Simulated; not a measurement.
## Atomic calculation, with input and output: Nd⁴⁵⁺

The Nd⁴⁵⁺ ion in the configuration [He] 2s2 2p5.5 3s2 3p3 4s0.5 (2p1/2: 2, 2p3/2: 3.5, 3p1/2: 2, 3p3/2: 1). Computed at this level: Dirac Kohn-Sham, BP86, spin-unpolarised, spherical densities, finite nucleus (the in-house radial solver).

### Input file
```
Z 60
configuration [He] 2s2 2p5.5 3s2 3p3 4s0.5 3d0 4p0
relativity Dirac
functional b88,p86
spin unpolarised
j_filling energy
nucleus finite rms 4.9123 fm
c 137.035999084
```

Energies in input and log are in hartree, lengths in bohr (the nuclear radius in fm).

Hardware: 1 thread of Arm Neoverse N1, 69 GiB of memory available, shared host.

Launched within a batch (the task file carries these settings):
```bash
python <driver script> task.json out
```

### Log
```
1s1/2   1   2.0000       -1707.02389600
2s1/2   1   2.0000        -364.58456507
2p1/2   1   2.0000        -352.46715065
2p3/2   1   3.5000        -332.69837042
3s1/2   1   2.0000        -143.71016615
3p1/2   1   2.0000        -139.24480155
3p3/2   1   1.0000        -134.18957403
4s1/2   1   0.5000         -75.70384138
3d3/2   1   0.0000        -127.91034775
3d5/2   1   0.0000        -126.67968695
4p1/2   1   0.0000         -73.78665743
4p3/2   1   0.0000         -71.83435019
Etot -7604.315583370615
Ekin 8341.984023951241
Encl -16713.646358304693
Eh 889.2236474314847
Exc -121.87689644864791
err 4.0038912164399755e-09
it 13
```

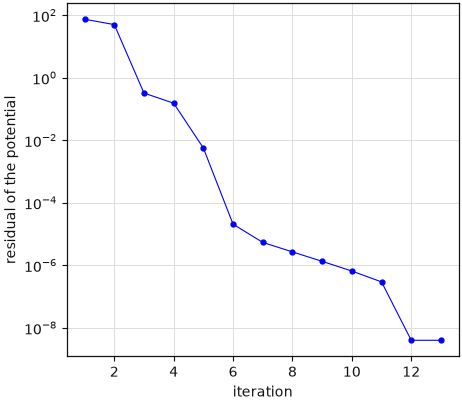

**Figure 1.** Convergence: residual of the potential against the iteration. The residual falls almost steadily, with no more than small rises or pauses. It goes from 75 to 4.0×10⁻⁹ in 13 steps.

### Orbitals

```tsv
orbital	occupation	energy (eV)	⟨r⟩ (bohr)	outer maximum (bohr)
1s	2	−46450.5	0.02362	0.0151
2s	2	−9920.9	0.09892	0.0850
2p1/2	2	−9591.1	0.08277	0.0645
2p3/2	3.5	−9053.2	0.08889	0.0698
3s	2	−3910.6	0.2403	0.228
3p1/2	2	−3789.0	0.2271	0.214
3p3/2	1	−3651.5	0.2363	0.223
3d3/2	0	−3480.6	0.2038	0.173
3d5/2	0	−3447.1	0.2067	0.175
4s	0.5	−2060.0	0.4503	0.455
4p1/2	0	−2007.8	0.4406	0.445
4p3/2	0	−1954.7	0.4531	0.459
```

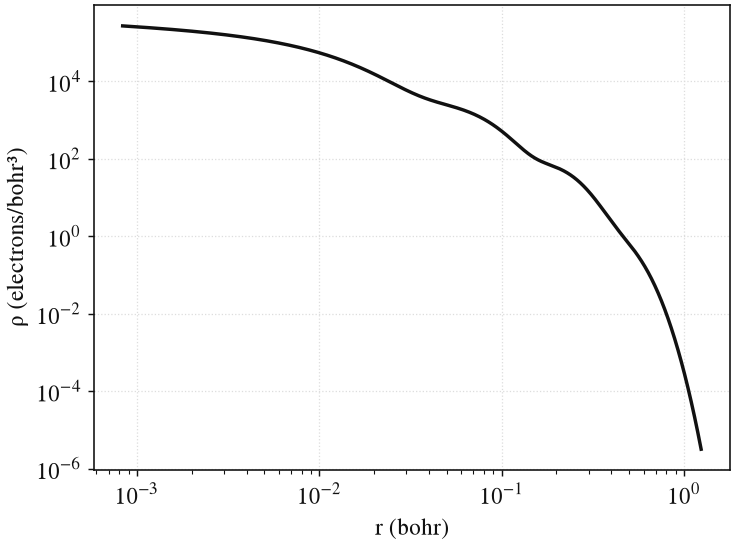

**Figure 2.** The electron density ρ(r) on a logarithmic scale. The density falls from 270000 electrons/bohr³ at the inner end (r = 0.00084 bohr) to 0.001 at r = 0.936 bohr, a common measure of the size of an atom or ion. The highest occupied orbital, 4s (⟨r⟩ = 0.450 bohr, −2060 eV), is also the most diffuse and sets the fall-off far out: over the last part drawn ln ρ falls by 19 per bohr, against 2√(−2ε) = 25 for the pure exponential. The steps in the slope mark the shells; the radial density has its minima at 0.034 and 0.17 bohr.

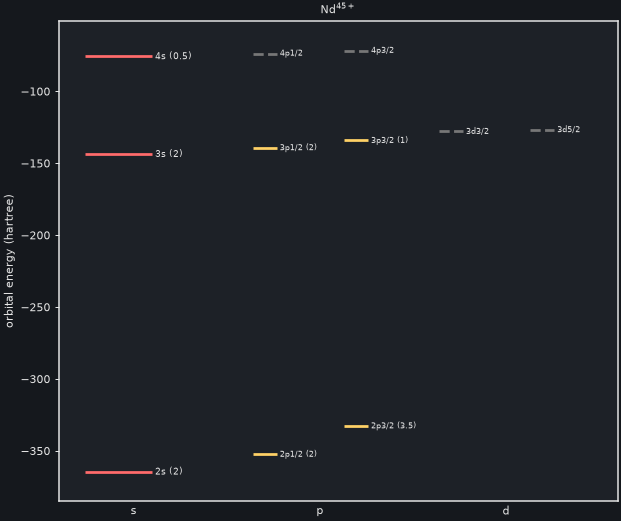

**Figure 3.** The outer levels are drawn (occupations in brackets, the lower j at the left of each column, empty levels dashed). The highest occupied level is 4s at −75.70 hartree. The highest 3 occupied levels, from the top down, are 4s (−75.70 hartree), 3p3/2 (−134.2 hartree), 3p1/2 (−139.2 hartree). The lowest empty level drawn is 3d3/2 at −127.9 hartree, below the highest occupied one, so this filling isn't the aufbau one. Spin-orbit splittings: 4p 1.95 hartree, 3d 1.23 hartree, 3p 5.06 hartree, 2p 19.77 hartree. The order isn't aufbau: the empty 3d3/2 and 3d5/2 levels lie under the highest occupied one.

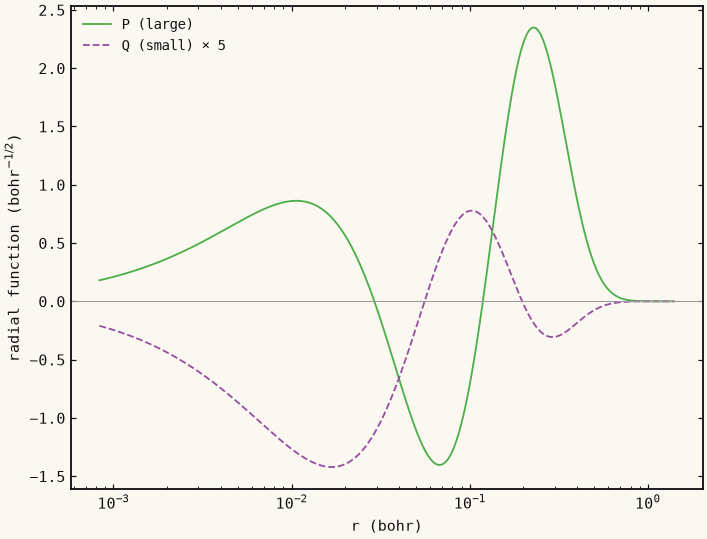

**Figure 4.** The large and small radial components of one occupied spinor. It is 3s1/2. The spinor has κ = −1: the large component has l = 0 and 2 radial nodes (r = 0.0292 and 0.118 bohr), the small one has l = 1. The small component carries 0.43 % of the norm; ⟨r⟩ = 0.240 bohr and the eigenvalue is −3911 eV. The nodes of P give n − l − 1 and its extent picks the shell; Q has as many nodes as P for κ < 0 and one more for κ > 0.

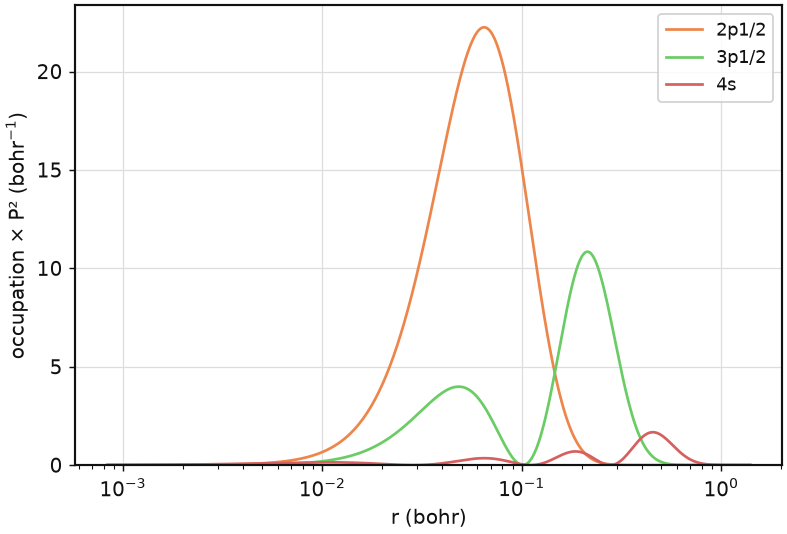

**Figure 5.** The radial probability densities P² (large components) of 3p1/2, 4s and 2p1/2, each times its occupation. 2p1/2: outer maximum at 0.0645 bohr, ⟨r⟩ = 0.0828 bohr, 0 nodes, eigenvalue −9591 eV; 3p1/2: outer maximum at 0.214 bohr, ⟨r⟩ = 0.227 bohr, 1 node, eigenvalue −3789 eV; 4s: outer maximum at 0.455 bohr, ⟨r⟩ = 0.450 bohr, 3 nodes, eigenvalue −2060 eV.

### Key numbers

| quantity | value |
| --- | --- |
| outcome | converged |
| total energy | −7604.3156 hartree |
| kinetic energy | 8341.9840 hartree |
| electron–nucleus energy | −16713.6464 hartree |
| Hartree energy | 889.223647 hartree |
| exchange–correlation energy | −121.876896 hartree |
| radius at density 0.001 e/bohr³ | 0.94 bohr |
| SCF iterations | 13 |

Timing: the run behind this took 0.1 s (wall time) on one thread of Arm Neoverse N1. The machine was shared with other jobs, which can slow a run.
